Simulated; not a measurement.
## Nudged elastic band, with input and output: GeHCl$_{4}$F

The run: nudged elastic band of GeHCl$_{4}$F. Method and program: RKS B3LYP/def2-SVP.

It belongs to a series of runs on one base structure; here: band between the two ends. Figures and captions count atoms from 1; the log counts them from 0 in places.

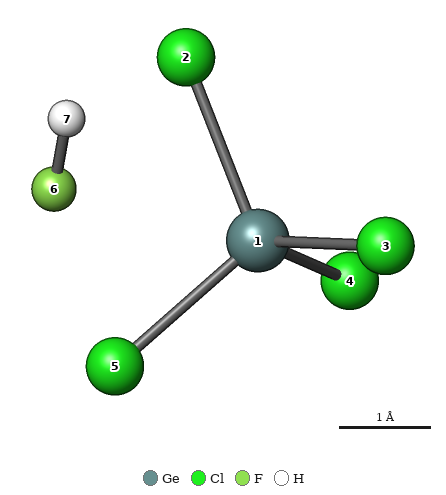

**Figure 1.** The input geometry (ball-and-stick view, seen at a tilt; atoms are numbered from 1 in the order of the input). Sticks mark near contacts.

Input file
```yaml
crystal:
  periodic: [false, false, false]
  atoms:
    - { symbol: Ge, position_ang: [0.282658, -5.0e-06, -0.113078] }
    - { symbol: Cl, position_ang: [0.25053, -4.3e-05, 2.060413] }
    - { symbol: Cl, position_ang: [2.347809, 6.4e-05, -0.700478] }
    - { symbol: Cl, position_ang: [-0.6577, 1.770062, -0.854645] }
    - { symbol: Cl, position_ang: [-0.657606, -1.770101, -0.854699] }
    - { symbol: F, position_ang: [-2.74757, -6.0e-05, 1.264696] }
    - { symbol: H, position_ang: [-2.099921, 8.3e-05, 1.931691] }
basis:
  gaussian: { orbitals: def2-SVP }
hamiltonian:
  xc: b3lyp
neb:
  order_check: false
  images: 5
  f_tol: 0.03
  max_iterations: 60
  final_atoms:
    - { symbol: Ge, position_ang: [-0.33509681, -3.0e-08, -0.75384552] }
    - { symbol: Cl, position_ang: [-0.64567827, 5.32e-06, 3.92520608] }
    - { symbol: Cl, position_ang: [1.70525189, 4.688e-05, -0.14044445] }
    - { symbol: Cl, position_ang: [-0.83825342, 1.76599697, -1.8371774] }
    - { symbol: Cl, position_ang: [-0.838175, -1.76602503, -1.83716815] }
    - { symbol: F, position_ang: [-1.30747478, -1.783e-05, 0.6909899] }
    - { symbol: H, position_ang: [-1.02237362, -6.28e-06, 2.68633953] }
  initial_path:
    images:
      - { positions_ang: [[0.282658, -5.0e-06, -0.113078], [0.25053, -4.3e-05, 2.060413], [2.347809, 6.4e-05, -0.700478], [-0.6577, 1.770062, -0.854645], [-0.657606, -1.770101, -0.854699], [-2.74757, -6.0e-05, 1.264696], [-2.099921, 8.3e-05, 1.931691]] }
      - { positions_ang: [[0.19261877, -2.4e-07, -0.070197], [0.14314185, -2.853e-05, 2.23500405], [2.27491643, 5.843e-05, -0.6852421], [-0.7745718, 1.78387271, -0.82228982], [-0.77448856, -1.78390262, -0.82232932], [-2.46034639, -4.823e-05, 1.03579316], [-1.88307031, 4.848e-05, 1.86316102]] }
      - { positions_ang: [[0.10257954, 4.52e-06, -0.027316], [0.0357537, -1.405e-05, 2.4095951], [2.20202386, 5.286e-05, -0.6700062], [-0.8914436, 1.79768342, -0.78993464], [-0.89137111, -1.79770425, -0.78995963], [-2.17312277, -3.646e-05, 0.80689032], [-1.66621961, 1.395e-05, 1.79463105]] }
      - { positions_ang: [[0.01254032, 9.29e-06, 0.015565], [-0.07163446, 4.2e-07, 2.58418615], [2.12913128, 4.729e-05, -0.6547703], [-1.00831539, 1.81149413, -0.75757947], [-1.00825367, -1.81150587, -0.75758995], [-1.88589916, -2.468e-05, 0.57798749], [-1.44936892, -2.057e-05, 1.72610107]] }
      - { positions_ang: [[-0.10333873, 6.18e-06, -0.24090517], [-0.26298239, 2.05e-06, 3.0311928], [1.98783815, 4.715e-05, -0.48332835], [-0.95162807, 1.79632841, -1.11744544], [-0.95156078, -1.79634559, -1.11744935], [-1.69309103, -2.24e-05, 0.61565496], [-1.30703715, -1.581e-05, 2.04618056]] }
      - { positions_ang: [[-0.21921777, 3.08e-06, -0.49737535], [-0.45433033, 3.69e-06, 3.47819944], [1.84654502, 4.702e-05, -0.3118864], [-0.89494074, 1.78116269, -1.47731142], [-0.89486789, -1.78118531, -1.47730875], [-1.5002829, -2.012e-05, 0.65332243], [-1.16470539, -1.104e-05, 2.36626005]] }
      - { positions_ang: [[-0.33509681, -3.0e-08, -0.75384552], [-0.64567827, 5.32e-06, 3.92520608], [1.70525189, 4.688e-05, -0.14044445], [-0.83825342, 1.76599697, -1.8371774], [-0.838175, -1.76602503, -1.83716815], [-1.30747478, -1.783e-05, 0.6909899], [-1.02237362, -6.28e-06, 2.68633953]] }
```

Machine: 4 threads of Arm Neoverse V1, 24 GiB of memory available, shared host.

Run as:
```bash
dft run input.yaml --threads 4 --pin off --max-ram 5120MiB --backend cpu --events-out ev --progress --plain --runs-dir out
```

Output
```
Engine: dft, aarch64-unknown-linux-gnu
Functional definition: B3LYP
  parameter a0 = 0.2
  parameter ax = 0.72
  parameter ac = 0.81
  exchange = (1 - a0 - ax)*slater_x + ax*b88_x + a0*exact_x
  correlation = (1 - ac)*vwn_rpa_c + ac*lyp_c
1206 factors; integrals over basis functions are off by at most 3.6e-4 eV
mean field evaluation 1: about -109321.3129 eV, gradient 4.1e1 eV
mean field evaluation 2: about -109318.0689 eV, gradient 6.0e1 eV
mean field evaluation 4: about -109324.1129 eV, gradient 1.3e0 eV
mean field evaluation 8: about -109324.1317 eV, gradient 2.7e-2 eV
mean field -109324.13169523 eV, -4017.5877372417 hartree, gradient 5.0e-5 eV, S^2 0.000000; 0 other end points of the search recorded, 0 dependent functions left out
the calculation of the forces begins
reference -109324.13193934 eV, -4017.5877462124 hartree; 55, 55 occupied and 68, 68 virtual orbitals, 1206 factors
1208 factors; integrals over basis functions are off by at most 7.9e-4 eV
mean field evaluation 16: about -109316.0332 eV, gradient 7.2e1 eV
mean field -109324.20723600 eV, -4017.5905133137 hartree, gradient 6.1e-5 eV, S^2 0.000000; 0 other end points of the search recorded, 0 dependent functions left out
[... from here on the field's lines of each further geometry are left out, up to the last ...]
NEB iter   1: max|band force component| = 4.527e0 eV/Å  barrier→ = 2.5859 eV  barrier← = 2.6615 eV  Δτ_max = 0.2000 Å  (184 SCF iters)
NEB iter   2: max|band force component| = 1.823e0 eV/Å  barrier→ = 1.6842 eV  barrier← = 1.7598 eV  Δτ_max = 0.2000 Å  (162 SCF iters)
NEB iter   3: max|band force component| = 9.127e-1 eV/Å  barrier→ = 1.3122 eV  barrier← = 1.3877 eV  Δτ_max = 0.2000 Å  (151 SCF iters)
NEB iter   4: max|band force component| = 1.141e0 eV/Å  barrier→ = 1.0792 eV  barrier← = 1.1547 eV  Δτ_max = 0.1003 Å  (148 SCF iters)
NEB iter   5: max|band force component| = 9.792e-1 eV/Å  barrier→ = 0.9346 eV  barrier← = 1.0102 eV  Δτ_max = 0.0734 Å  (148 SCF iters)
NEB iter   6: max|band force component| = 6.124e-1 eV/Å  barrier→ = 0.9121 eV  barrier← = 0.9876 eV  Δτ_max = 0.0565 Å  (144 SCF iters)
NEB iter   7: max|band force component| = 5.684e-1 eV/Å  barrier→ = 0.9199 eV  barrier← = 0.9955 eV  CI = image 2  Δτ_max = 0.1014 Å  (137 SCF iters)
NEB iter   8: max|band force component| = 6.065e-1 eV/Å  barrier→ = 1.0882 eV  barrier← = 1.1637 eV  CI = image 2  Δτ_max = 0.0500 Å  (151 SCF iters)
NEB iter   9: max|band force component| = 3.335e-1 eV/Å  barrier→ = 1.1170 eV  barrier← = 1.1926 eV  CI = image 2  Δτ_max = 0.0374 Å  (146 SCF iters)
NEB iter  10: max|band force component| = 1.839e-1 eV/Å  barrier→ = 1.1201 eV  barrier← = 1.1957 eV  CI = image 2  Δτ_max = 0.0285 Å  (143 SCF iters)
NEB iter  11: max|band force component| = 9.779e-2 eV/Å  barrier→ = 1.1168 eV  barrier← = 1.1924 eV  CI = image 2  Δτ_max = 0.0130 Å  (135 SCF iters)
NEB iter  12: max|band force component| = 5.218e-2 eV/Å  barrier→ = 1.1157 eV  barrier← = 1.1913 eV  CI = image 2  Δτ_max = 0.0094 Å  (120 SCF iters)
the calculation of the forces begins
reference -109324.19915370 eV, -4017.5902162947 hartree; 55, 55 occupied and 68, 68 virtual orbitals, 1208 factors
1209 factors; integrals over basis functions are off by at most 9.4e-4 eV
mean field evaluation 576: about -109323.0163 eV, gradient 1.3e-1 eV
mean field -109323.01637614 eV, -4017.5467500210 hartree, gradient 1.3e-5 eV, S^2 0.000000; 1 other end points of the search recorded, 0 dependent functions left out
the calculation of the forces begins
reference -109323.01661646 eV, -4017.5467588528 hartree; 55, 55 occupied and 68, 68 virtual orbitals, 1209 factors
NEB iter  13: max|band force component| = 2.446e-2 eV/Å  barrier→ = 1.1153 eV  barrier← = 1.1909 eV  CI = image 2  Δτ_max = 0.0000 Å  (257 SCF iters)
```

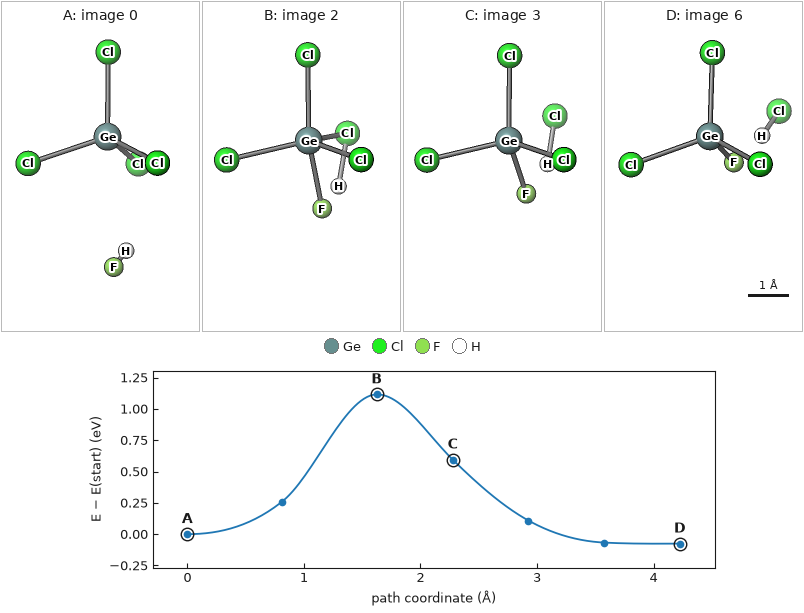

**Figure 2.** Images of the last band (counted from 0; ball-and-stick, seen at an oblique angle) above the energy along the path; the line is a cubic interpolation that uses the forces. The highest image is number 2, 1.115 eV above the start and 1.191 eV above the end (the climbing image); the end lies 0.076 eV below the start. The path is 4.23 Å long. The band converged in 13 iterations.

```
Total energy: -109323.01661646 eV, -4017.5467588528 hartree
Atom 0 at    -0.284603     0.000011    -0.113979 Å, force     0.014083    -0.000002     0.012543 eV/Å
Atom 1 at     0.047243    -0.000057     2.473635 Å, force     0.003209    -0.000003    -0.002208 eV/Å
Atom 2 at     1.883398     0.000074    -0.282217 Å, force     0.010860     0.000001    -0.001838 eV/Å
Atom 3 at    -0.825222     1.840844    -1.079760 Å, force    -0.002979     0.007812    -0.004483 eV/Å
Atom 4 at    -0.825156    -1.840864    -1.079710 Å, force    -0.002976    -0.007812    -0.004480 eV/Å
Atom 5 at    -1.951184     0.000017     0.872735 Å, force    -0.031900     0.000003    -0.001719 eV/Å
Atom 6 at    -1.326276    -0.000025     1.943195 Å, force     0.009704     0.000001     0.002186 eV/Å
Dipole moment:    -0.075073    -0.000007     0.110013 e Å
this run last wrote the band of iteration 13 to [file]
```

The last band as extended XYZ (Å, eV, eV/Å)
```
7
Properties=species:S:1:pos:R:3:forces:R:3 image=0 energy=-109324.13170
Ge    0.2827    0.0000   -0.1131   -0.0042  -0.0001  -0.0007
Cl    0.2505    0.0000    2.0604   -0.0003   0.0000  -0.0009
Cl    2.3478    0.0001   -0.7005    0.0033   0.0000   0.0002
Cl   -0.6577    1.7701   -0.8546    0.0003   0.0007   0.0007
Cl   -0.6576   -1.7701   -0.8547    0.0003  -0.0006   0.0007
F    -2.7476   -0.0001    1.2647   -0.0016   0.0000  -0.0003
H    -2.0999    0.0001    1.9317    0.0024   0.0000   0.0003
7
Properties=species:S:1:pos:R:3:forces:R:3 image=1 energy=-109323.87174
Ge    0.0102    0.0000   -0.0286    0.2818   0.0000   0.0846
Cl    0.1912    0.0000    2.2067    0.1522   0.0000  -0.2621
Cl    2.1133    0.0001   -0.4725    0.2187   0.0000  -0.1974
Cl   -0.7839    1.7851   -0.9225    0.0326  -0.0534   0.1540
Cl   -0.7838   -1.7851   -0.9225    0.0326   0.0534   0.1540
F    -2.2681    0.0000    1.0362   -0.3065   0.0000   0.1639
H    -1.7607    0.0000    1.8371   -0.4114   0.0000  -0.0970
7
Properties=species:S:1:pos:R:3:forces:R:3 image=2 energy=-109323.01638
Ge   -0.2846    0.0000   -0.1140    0.0141   0.0000   0.0125
Cl    0.0472   -0.0001    2.4736    0.0032   0.0000  -0.0022
Cl    1.8834    0.0001   -0.2822    0.0109   0.0000  -0.0018
Cl   -0.8252    1.8408   -1.0798   -0.0030   0.0078  -0.0045
Cl   -0.8252   -1.8409   -1.0797   -0.0030  -0.0078  -0.0045
F    -1.9512    0.0000    0.8727   -0.0319   0.0000  -0.0017
H    -1.3263    0.0000    1.9432    0.0097   0.0000   0.0022
7
Properties=species:S:1:pos:R:3:forces:R:3 image=3 energy=-109323.53679
Ge   -0.4122    0.0000   -0.3431   -0.1841   0.0000  -0.3264
Cl    0.0516   -0.0001    2.7885    0.0007   0.0000   0.4673
Cl    1.7363    0.0001   -0.1625   -0.2067   0.0000   0.1947
Cl   -0.8527    1.8737   -1.2656   -0.0258   0.0503  -0.2722
Cl   -0.8527   -1.8738   -1.2655   -0.0258  -0.0503  -0.2721
F    -1.8161    0.0000    0.7566    0.1978   0.0000  -0.1956
H    -1.1360    0.0000    2.2256    0.2440   0.0000   0.4043
7
Properties=species:S:1:pos:R:3:forces:R:3 image=4 energy=-109324.02324
Ge   -0.4359    0.0000   -0.5284   -0.0411   0.0000  -0.1498
Cl   -0.0366   -0.0001    3.1715   -0.0063   0.0000   0.2976
Cl    1.6161    0.0001    0.0511   -0.1107   0.0000   0.1128
Cl   -0.8385    1.8360   -1.5329   -0.0333  -0.0296  -0.2069
Cl   -0.8384   -1.8360   -1.5328   -0.0333   0.0296  -0.2069
F    -1.6720    0.0000    0.7108    0.1275   0.0000  -0.0050
H    -1.0764    0.0000    2.3947    0.0972   0.0000   0.1582
7
Properties=species:S:1:pos:R:3:forces:R:3 image=5 energy=-109324.19889
Ge   -0.4188    0.0000   -0.6692   -0.0015   0.0000  -0.0121
Cl   -0.2369    0.0000    3.6109   -0.0101   0.0000   0.0375
Cl    1.5585    0.0001    0.1192   -0.0062   0.0000   0.0002
Cl   -0.8183    1.7731   -1.7832   -0.0035  -0.0055  -0.0212
Cl   -0.8183   -1.7731   -1.7832   -0.0035   0.0055  -0.0212
F    -1.5382    0.0000    0.6665    0.0134   0.0000  -0.0009
H    -1.0098    0.0000    2.5729    0.0114   0.0000   0.0177
7
Properties=species:S:1:pos:R:3:forces:R:3 image=6 energy=-109324.20724
Ge   -0.3351    0.0000   -0.7538   -0.0054   0.0000  -0.0029
Cl   -0.6457    0.0000    3.9252   -0.0078   0.0000  -0.0263
Cl    1.7053    0.0000   -0.1404   -0.0041   0.0000  -0.0016
Cl   -0.8383    1.7660   -1.8372    0.0030  -0.0045   0.0049
Cl   -0.8382   -1.7660   -1.8372    0.0029   0.0045   0.0049
F    -1.3075    0.0000    0.6910    0.0037   0.0000  -0.0030
H    -1.0224    0.0000    2.6863    0.0077   0.0000   0.0240
```

Results in brief

```csv
quantity,value
outcome,converged
"highest image above the start",1.115 eV
"highest image above the end",1.191 eV
wall time,2.9 min (CPU time 11 min)
peak memory,0.4 GiB
```

Remarks

Whether the highest image is a saddle point, and of what order, was not checked.
